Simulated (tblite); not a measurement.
## Geometry relaxation, with input and output: C2H4ClF

The run: geometry relaxation of C2H4ClF. Method and program: GFN2-xTB geometry optimisation, gas phase (tblite 0.8.0).

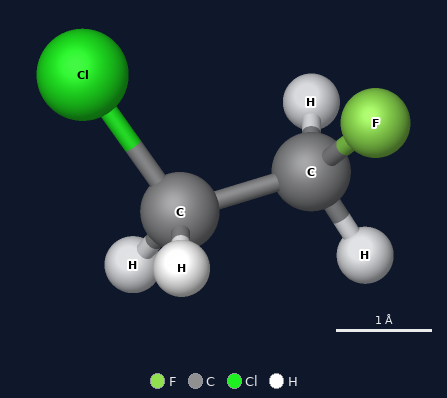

Figure 1. The starting structure (ball-and-stick view, seen at a tilt).

**The input**
```
{"job": {"xc": "GFN2-xTB", "basis": "xTB", "kind": "relax"}, "charge": 0, "multiplicity": 1}
F      1.203500     0.934200     0.839200
C      0.770100     0.057800    -0.114600
C     -0.691100    -0.240200     0.088700
Cl    -1.694100     1.188900    -0.344500
H      0.991700     0.470900    -1.084200
H      1.356800    -0.861700     0.020200
H     -0.914800    -0.484000     1.123900
H     -1.013000    -1.056600    -0.553300
```

The first line tells a small driver script what to run in tblite; the rest is the geometry in Å.

Run as:
```bash
OMP_NUM_THREADS=1 python <driver script> task.json out
```

**The program's output**
```
step      E/eV     max force
  0    -424.35712    0.738
  1    -424.36747    0.210
  2    -424.36967    0.132
  3    -424.37083    0.107
  4    -424.37144    0.092
  5    -424.37198    0.054
  6    -424.37215    0.031
  7    -424.37215    0.031
  8    -424.37220    0.029
  9    -424.37237    0.030
 10    -424.37244    0.034
 11    -424.37260    0.031
 12    -424.37274    0.041
 13    -424.37289    0.044
 14    -424.37302    0.040
 15    -424.37315    0.032
 16    -424.37327    0.036
 17    -424.37338    0.036
 18    -424.37349    0.044
 19    -424.37363    0.045
 20    -424.37384    0.058
 21    -424.37410    0.071
 22    -424.37432    0.058
 23    -424.37450    0.034
 24    -424.37463    0.030
 25    -424.37471    0.027
 26    -424.37476    0.023
 27    -424.37478    0.011
 28    -424.37479    0.008
 29    -424.37479    0.008
 30    -424.37480    0.008
 31    -424.37480    0.005
 32    -424.37481    0.004
```

**Trajectory as extended XYZ (Å, eV, eV/Å), 12 frames, from step=0 to step=32**
```
8
Properties=species:S:1:pos:R:3:forces:R:3 step=0 energy=-424.35712
F     1.2035    0.9342    0.8392    0.1400   0.1370   0.0060
C     0.7701    0.0578   -0.1146    0.2090  -0.4630   0.5360
C    -0.6911   -0.2402    0.0887   -0.4880   0.0820  -0.2130
Cl   -1.6941    1.1889   -0.3445    0.0540  -0.1270   0.0360
H     0.9917    0.4709   -1.0842   -0.0020   0.3610  -0.4390
H     1.3568   -0.8617    0.0202   -0.0050  -0.0210   0.0420
H    -0.9148   -0.4840    1.1239    0.0720   0.0650   0.1140
H    -1.0130   -1.0566   -0.5533    0.0190  -0.0340  -0.0810
8
Properties=species:S:1:pos:R:3:forces:R:3 step=2 energy=-424.36967
F     1.2077    0.9376    0.8395    0.0830   0.0100  -0.0230
C     0.7740    0.0502   -0.1063   -0.0110   0.0240  -0.0510
C    -0.7024   -0.2381    0.0851   -0.0250  -0.0090  -0.0040
Cl   -1.6929    1.1857   -0.3438   -0.0130  -0.0200  -0.0090
H     0.9904    0.4791   -1.0913   -0.0720   0.0820   0.0670
H     1.3581   -0.8649    0.0224    0.0410  -0.1010   0.0740
H    -0.9130   -0.4818    1.1263    0.0130   0.0550   0.0200
H    -1.0129   -1.0583   -0.5565   -0.0150  -0.0400  -0.0750
8
Properties=species:S:1:pos:R:3:forces:R:3 step=5 energy=-424.37198
F     1.2163    0.9376    0.8362    0.0190  -0.0350  -0.0110
C     0.7749    0.0481   -0.1066    0.0020  -0.0160   0.0210
C    -0.7045   -0.2402    0.0837    0.0450  -0.0130   0.0000
Cl   -1.6947    1.1834   -0.3451   -0.0120  -0.0130  -0.0190
H     0.9831    0.4888   -1.0867   -0.0220   0.0050   0.0140
H     1.3597   -0.8713    0.0291   -0.0350   0.0400  -0.0100
H    -0.9117   -0.4760    1.1278   -0.0090   0.0090  -0.0160
H    -1.0138   -1.0610   -0.5628    0.0120   0.0230   0.0210
8
Properties=species:S:1:pos:R:3:forces:R:3 step=8 energy=-424.37220
F     1.2179    0.9364    0.8356    0.0190  -0.0180   0.0130
C     0.7749    0.0476   -0.1062   -0.0020   0.0090   0.0030
C    -0.7033   -0.2407    0.0837    0.0070   0.0100   0.0060
Cl   -1.6953    1.1827   -0.3460   -0.0040  -0.0170  -0.0180
H     0.9815    0.4899   -1.0857   -0.0130  -0.0010   0.0010
H     1.3588   -0.8709    0.0294   -0.0120   0.0070  -0.0150
H    -0.9119   -0.4750    1.1274   -0.0090   0.0020  -0.0050
H    -1.0135   -1.0605   -0.5629    0.0130   0.0090   0.0150
8
Properties=species:S:1:pos:R:3:forces:R:3 step=11 energy=-424.37260
F     1.2241    0.9317    0.8396    0.0120   0.0040  -0.0010
C     0.7748    0.0498   -0.1051    0.0070  -0.0070   0.0010
C    -0.7022   -0.2380    0.0854   -0.0170  -0.0100   0.0040
Cl   -1.6973    1.1785   -0.3517   -0.0190   0.0180  -0.0150
H     0.9779    0.4908   -1.0857    0.0010   0.0300   0.0090
H     1.3557   -0.8701    0.0249    0.0100  -0.0260  -0.0090
H    -0.9145   -0.4742    1.1273    0.0000   0.0160   0.0250
H    -1.0094   -1.0591   -0.5593    0.0060  -0.0250  -0.0140
8
Properties=species:S:1:pos:R:3:forces:R:3 step=14 energy=-424.37302
F     1.2335    0.9261    0.8440   -0.0130  -0.0150  -0.0220
C     0.7753    0.0513   -0.1037   -0.0080  -0.0240   0.0030
C    -0.7031   -0.2362    0.0879    0.0060  -0.0110  -0.0090
Cl   -1.7025    1.1758   -0.3611    0.0080  -0.0130   0.0050
H     0.9737    0.4968   -1.0837    0.0100   0.0260   0.0290
H     1.3535   -0.8729    0.0178   -0.0030   0.0100  -0.0090
H    -0.9178   -0.4702    1.1308    0.0050   0.0300  -0.0100
H    -1.0035   -1.0612   -0.5566   -0.0050  -0.0030   0.0130
8
Properties=species:S:1:pos:R:3:forces:R:3 step=17 energy=-424.37338
F     1.2386    0.9200    0.8452   -0.0170  -0.0090   0.0300
C     0.7747    0.0498   -0.1033    0.0020   0.0180  -0.0140
C    -0.7035   -0.2363    0.0887    0.0060   0.0080  -0.0070
Cl   -1.7054    1.1723   -0.3677    0.0170  -0.0170   0.0010
H     0.9722    0.5057   -1.0781    0.0060  -0.0010  -0.0130
H     1.3521   -0.8751    0.0109    0.0020   0.0000  -0.0100
H    -0.9195   -0.4624    1.1328    0.0050   0.0100  -0.0080
H    -1.0002   -1.0644   -0.5531   -0.0210  -0.0080   0.0200
8
Properties=species:S:1:pos:R:3:forces:R:3 step=20 energy=-424.37384
F     1.2432    0.9079    0.8538   -0.0160  -0.0020   0.0330
C     0.7748    0.0509   -0.1044    0.0190   0.0040   0.0050
C    -0.7023   -0.2351    0.0888   -0.0090  -0.0140   0.0050
Cl   -1.7069    1.1636   -0.3786   -0.0200   0.0460  -0.0290
H     0.9710    0.5185   -1.0731    0.0100   0.0010  -0.0320
H     1.3494   -0.8770   -0.0025    0.0120   0.0010  -0.0120
H    -0.9209   -0.4490    1.1340    0.0210  -0.0130   0.0270
H    -0.9991   -1.0704   -0.5427   -0.0170  -0.0220   0.0030
8
Properties=species:S:1:pos:R:3:forces:R:3 step=23 energy=-424.37450
F     1.2446    0.8904    0.8698   -0.0090  -0.0150  -0.0160
C     0.7763    0.0527   -0.1065   -0.0240  -0.0170   0.0050
C    -0.7019   -0.2352    0.0888   -0.0110   0.0060   0.0060
Cl   -1.7099    1.1571   -0.3966   -0.0030   0.0160  -0.0260
H     0.9718    0.5366   -1.0691    0.0000  -0.0090   0.0260
H     1.3485   -0.8790   -0.0226    0.0150   0.0220  -0.0080
H    -0.9185   -0.4311    1.1386    0.0290  -0.0170   0.0070
H    -1.0019   -1.0822   -0.5269    0.0030   0.0140   0.0060
8
Properties=species:S:1:pos:R:3:forces:R:3 step=26 energy=-424.37476
F     1.2436    0.8842    0.8735    0.0000   0.0020  -0.0010
C     0.7748    0.0520   -0.1069   -0.0010   0.0020  -0.0010
C    -0.7032   -0.2346    0.0893   -0.0010   0.0060   0.0000
Cl   -1.7107    1.1570   -0.4044    0.0150  -0.0170  -0.0020
H     0.9720    0.5409   -1.0659   -0.0110   0.0010   0.0060
H     1.3502   -0.8778   -0.0292    0.0020  -0.0040   0.0000
H    -0.9145   -0.4279    1.1409    0.0030   0.0000  -0.0030
H    -1.0031   -1.0844   -0.5219   -0.0060   0.0100  -0.0010
8
Properties=species:S:1:pos:R:3:forces:R:3 step=29 energy=-424.37479
F     1.2449    0.8808    0.8758    0.0000   0.0030   0.0010
C     0.7747    0.0521   -0.1068    0.0030  -0.0020   0.0020
C    -0.7031   -0.2341    0.0898    0.0040  -0.0070   0.0020
Cl   -1.7105    1.1544   -0.4086    0.0010   0.0050  -0.0040
H     0.9706    0.5444   -1.0641   -0.0050   0.0030  -0.0030
H     1.3500   -0.8782   -0.0331    0.0010  -0.0010   0.0010
H    -0.9142   -0.4249    1.1417   -0.0010  -0.0010   0.0040
H    -1.0032   -1.0851   -0.5192   -0.0040  -0.0010  -0.0030
8
Properties=species:S:1:pos:R:3:forces:R:3 step=32 energy=-424.37481
F     1.2444    0.8817    0.8755    0.0010  -0.0010   0.0000
C     0.7749    0.0519   -0.1066   -0.0020   0.0000   0.0000
C    -0.7029   -0.2346    0.0900   -0.0010   0.0000   0.0000
Cl   -1.7096    1.1548   -0.4087    0.0030   0.0020   0.0010
H     0.9697    0.5441   -1.0643   -0.0010   0.0000   0.0000
H     1.3505   -0.8782   -0.0324    0.0020   0.0020   0.0000
H    -0.9138   -0.4256    1.1420   -0.0020   0.0000  -0.0010
H    -1.0042   -1.0846   -0.5200    0.0010  -0.0020   0.0010
```

**Results in brief**

```tsv
quantity	value
outcome	converged
total energy	−424.3748 eV
hardware	1 CPU thread, shared host
peak memory	0.18 GiB
```

Run time: the GFN2-xTB geometry optimisation behind this (8 atoms in its input) took 0.11 s (wall time) on one thread of Intel Xeon at 2.6 GHz. The machine was shared with other jobs, which can slow a run.
